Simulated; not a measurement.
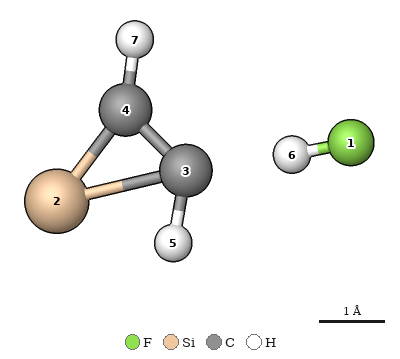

This is the input geometry for a relaxation of C2H3FSi. Style: ball-and-stick. Shown at a tilt.



The calculation used RKS PBE0-D4/def2-TZVP.

Input
```yaml
crystal:
  periodic: [false, false, false]
  atoms:
    - {symbol: F, position_ang: [0.342264, 2.435912, 1.890018]}
    - {symbol: Si, position_ang: [-0.297612, -0.982171, -1.472755]}
    - {symbol: C, position_ang: [0.052823, 0.501662, 0.030218]}
    - {symbol: C, position_ang: [0.863606, -0.575789, -0.164844]}
    - {symbol: H, position_ang: [-0.881978, 0.713028, -0.586744]}
    - {symbol: H, position_ang: [0.216622, 1.759149, 1.209577]}
    - {symbol: H, position_ang: [1.772202, -0.820111, 0.404319]}
basis:
  gaussian: {orbitals: def2-TZVP}
hamiltonian: {xc: pbe0, dispersion: d4}
relax: {f_tol: 0.005, max_steps: 200}
```

Run as
```bash
dft run in.yaml --threads 2 --pin off --events-out ev --progress --plain --max-ram 4352MiB
```

### What does the optimiser find from here?

The atom that moves furthest after the best rigid fit is Si2 (0.046 Å). Largest moves by element: Si 0.046 Å, F 0.045 Å, H 0.044 Å, C 0.030 Å. Among the contacts that change: Si2–C3 2.141 → 2.094 Å, Si2–C4 1.796 → 1.764 Å, C4–H7 1.100 → 1.080 Å, C3–C4 1.362 → 1.349 Å. Bond angles that change, for instance: Si2–C3–H5 67.3° → 65.3°. The energy falls by 0.039 eV in 8 accepted moves (9 points after the start). The largest force component goes from 0.75 to 0.0019 eV/Å. The line search rejected the trial step at point 4 of the run, counted from 0. Cost: 24 s on 2 threads of Arm Neoverse V2, with other jobs on the host.

History of the run:

| step | E − E(0), eV | largest force component, eV/Å | note |
| --- | --- | --- | --- |
| 0 | 0.0000 | 0.7452 |  |
| 1 | -0.0312 | 0.3913 |  |
| 2 | -0.0380 | 0.0812 |  |
| 3 | -0.0380 | 0.0816 |  |
| 4 | -0.0378 | 0.1012 | rejected |
| 5 | -0.0389 | 0.0153 |  |
| 6 | -0.0389 | 0.0123 |  |
| 7 | -0.0390 | 0.0099 |  |
| 8 | -0.0391 | 0.0079 |  |
| 9 | -0.0391 | 0.0019 |  |

The structure at the end:

```xyz
7

F     0.3138    2.4696    1.8834
Si   -0.3016   -0.9404   -1.4528
C     0.0728    0.4812    0.0379
C     0.8638   -0.5909   -0.1758
H    -0.8534    0.6798   -0.5838
H     0.2142    1.7788    1.2288
H     1.7584   -0.8464    0.3722
```
